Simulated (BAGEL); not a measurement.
# C2H6Si (SMILES C[Si]C) at HF/STO-3G (density fitting with qzvpp-jkfit)

What is the vertical ionisation energy of C2H6Si at HF/STO-3G (density fitting with qzvpp-jkfit)? 

The results are computed with BAGEL 1.2.2.

2 further runs of the same task are left out: 2 set aside as unsound or not needed.

## (1) The molecule

C2H6Si: 9 atoms, total charge 0, spin state singlet. SMILES: `C[Si]C`. The shape is that of a PBE0-D4/def2-TZVP optimisation.

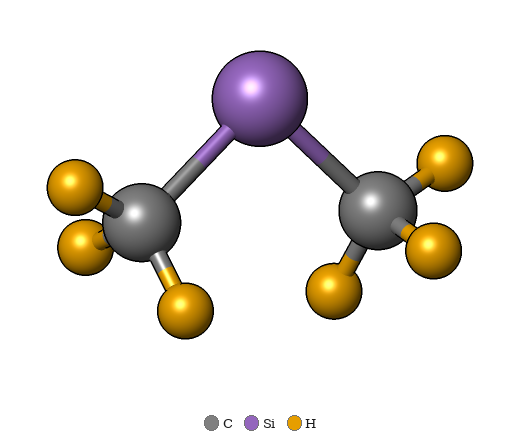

Viewed from a chosen angle; carbon grey, silicon purple, hydrogen amber.

## (2) The energy at HF/STO-3G (density fitting with qzvpp-jkfit)

Input file calc.json:

```json
{ "bagel" : [

{
  "title" : "molecule",
  "basis" : "sto-3g",
  "df_basis" : "qzvpp-jkfit",
  "angstrom" : "true",
  "geometry" : [
    { "atom" : "C", "xyz" : [   -0.527400,    1.047300,   -0.805300 ] },
    { "atom" : "Si", "xyz" : [    0.896800,   -0.199700,   -0.912800 ] },
    { "atom" : "C", "xyz" : [    0.601900,   -1.069400,    0.746000 ] },
    { "atom" : "H", "xyz" : [   -1.430700,    0.480400,   -1.082200 ] },
    { "atom" : "H", "xyz" : [   -0.439700,    1.875000,   -1.511000 ] },
    { "atom" : "H", "xyz" : [   -0.703500,    1.436700,    0.202600 ] },
    { "atom" : "H", "xyz" : [   -0.455600,   -1.193000,    1.001000 ] },
    { "atom" : "H", "xyz" : [    1.117900,   -2.026600,    0.837300 ] },
    { "atom" : "H", "xyz" : [    1.028800,   -0.397000,    1.507100 ] }
  ]
},
{
  "title" : "hf"
},
{
  "title" : "print",
  "file" : "orbitals.molden",
  "orbitals" : "true"
}

]}
```

Started as:

```console
BAGEL_NUM_THREADS=1 BAGEL calc.json > calc.out
```

Output:

```text
* using 1 threads per process

  ===============================================================
  ===============================================================

  *** Geometry ***

  { "atom" : "C", "xyz" : [     -0.996642,      1.979110,     -1.521796 ] },
  { "atom" : "Si", "xyz" : [      1.694706,     -0.377378,     -1.724942 ] },
  { "atom" : "C", "xyz" : [      1.137426,     -2.020873,      1.409736 ] },
  { "atom" : "H", "xyz" : [     -2.703631,      0.907824,     -2.045062 ] },
  { "atom" : "H", "xyz" : [     -0.830913,      3.543236,     -2.855376 ] },
  { "atom" : "H", "xyz" : [     -1.329422,      2.714970,      0.382859 ] },
  { "atom" : "H", "xyz" : [     -0.860959,     -2.254443,      1.891616 ] },
  { "atom" : "H", "xyz" : [      2.112525,     -3.829719,      1.582268 ] },
  { "atom" : "H", "xyz" : [      1.944150,     -0.750221,      2.848006 ] },

  Number of auxiliary basis functions:      386

  Since a DF basis is specified, we compute 2- and 3-index integrals:
    o Being stored without compression. Storage requirement is 0.002 GB

  Number of basis functions:       25
  Number of electrons      :       32

    * METHOD: MOLECULE                             0.08

  *** RHF ***

  === Nuclear Repulsion ===
    97.7047894472

      * DIIS with orbital gradients will be used.

  === RHF iteration (sto-3g) ===
      0       -363.84992262          0.00644598           0.01
      1       -363.86347191          0.00181388           0.01
      2       -363.86457729          0.00038653           0.01
      3       -363.86462582          0.00004663           0.01
      4       -363.86462689          0.00000577           0.01
      5       -363.86462691          0.00000123           0.01
      6       -363.86462691          0.00000039           0.01
      7       -363.86462691          0.00000006           0.01
      8       -363.86462691          0.00000001           0.01
      9       -363.86462691          0.00000000           0.01
    * SCF iteration converged.

    * Permanent dipole moment:
           (   -0.037291,     0.008262,     0.038549) a.u.

    * METHOD: HF                                   0.09

    * METHOD: PRINT                                0.00

  ===============================================================
```

Run time: 0.34 s. Hardware: 1 thread of Arm Neoverse V2, shared host.

## (3) The doublet cation at the same level

calc.json: that of step 2 with these lines changed.

```diff
@@ -20,3 +20,5 @@
 {
-  "title" : "hf"
+  "title" : "uhf",
+  "charge" : 1,
+  "nopen" : 1
 },
```

Started as:

```console
BAGEL_NUM_THREADS=1 BAGEL calc.json > calc.out
```

Output:

```text
* using 1 threads per process

  ===============================================================
  ===============================================================

  *** Geometry ***

  { "atom" : "C", "xyz" : [     -0.996642,      1.979110,     -1.521796 ] },
  { "atom" : "Si", "xyz" : [      1.694706,     -0.377378,     -1.724942 ] },
  { "atom" : "C", "xyz" : [      1.137426,     -2.020873,      1.409736 ] },
  { "atom" : "H", "xyz" : [     -2.703631,      0.907824,     -2.045062 ] },
  { "atom" : "H", "xyz" : [     -0.830913,      3.543236,     -2.855376 ] },
  { "atom" : "H", "xyz" : [     -1.329422,      2.714970,      0.382859 ] },
  { "atom" : "H", "xyz" : [     -0.860959,     -2.254443,      1.891616 ] },
  { "atom" : "H", "xyz" : [      2.112525,     -3.829719,      1.582268 ] },
  { "atom" : "H", "xyz" : [      1.944150,     -0.750221,      2.848006 ] },

  Number of auxiliary basis functions:      386

  Since a DF basis is specified, we compute 2- and 3-index integrals:
    o Being stored without compression. Storage requirement is 0.002 GB

  Number of basis functions:       25
  Number of electrons      :       32

    * METHOD: MOLECULE                             0.08

  *** Open-shell HF ***

  === Nuclear Repulsion ===
    97.7047894472

      * DIIS with orbital gradients will be used.

  === UHF iteration (sto-3g) ===
      0       -363.63565800          0.02063443           0.01
      1       -363.67529387          0.00535435           0.01
      2       -363.67890833          0.00212705           0.01
      3       -363.67969144          0.00046554           0.01
      4       -363.67974956          0.00013171           0.01
      5       -363.67975900          0.00004401           0.01
      6       -363.67976257          0.00001392           0.01
      7       -363.67976345          0.00000654           0.01
      8       -363.67976369          0.00000213           0.01
      9       -363.67976372          0.00000053           0.01
     10       -363.67976372          0.00000016           0.01
     11       -363.67976372          0.00000005           0.01
     12       -363.67976372          0.00000002           0.01
     13       -363.67976372          0.00000001           0.01
    * SCF iteration converged.

    * S^2 (UHF) is 0.7546

    * Permanent dipole moment:
           (   -0.698345,     0.153481,     0.718032) a.u.

    * METHOD: UHF                                  0.19

    * METHOD: PRINT                                0.00

  ===============================================================
```

Run time: 0.42 s. Hardware: 1 thread of Arm Neoverse V2, shared host.

## (4) Summary of results

Level: HF/STO-3G (density fitting with qzvpp-jkfit).

| quantity | value |
| --- | --- |
| singlet C2H6Si: total energy | -363.86463 Eh |
| singlet C2H6Si: dipole moment | 0.14 D |
| singlet C2H6Si: HOMO energy | -5.83 eV |
| singlet C2H6Si: LUMO energy | 6.33 eV |
| singlet C2H6Si: HOMO–LUMO gap | 12.16 eV |
| doublet cation: total energy | -363.67976 Eh |
| doublet cation: ⟨S²⟩ | 0.755 |
| vertical ionisation energy (to the doublet cation) | 5.030 eV |

The vertical ionisation energy comes to 5.03 eV (116 kcal/mol). The negative HOMO energy of the first species, 5.83 eV, lies 0.80 eV above that difference. In a minimal basis such a difference can be off by several eV, whatever the method.
